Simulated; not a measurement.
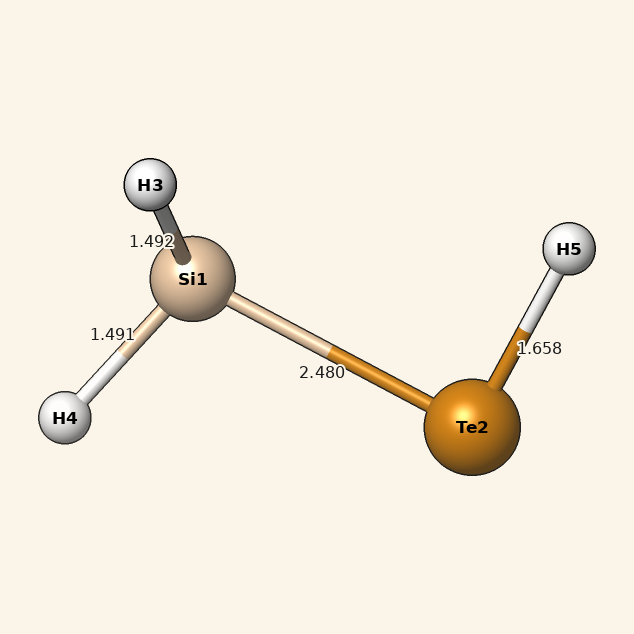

Bond lengths are marked in Å; every bond is drawn as one stick. Charge 0, doublet. The computed structure is the end point of a PBE0-D4/def2-TZVP optimisation. No frequency run is at hand to confirm it as a minimum.

**Assign a bond order to each marked bond.**

Si1–Te2 single; Si1–H3 single; Si1–H4 single; Te2–H5 single. This is one Lewis structure.

**Write the SMILES.**

[SiH2][TeH]

Timing: the PBE0-D4/def2-TZVP relaxation behind this (5 atoms in its input) took 19 s of wall time on 2 threads of Arm Neoverse V2. The host was shared, and the program was a development build.
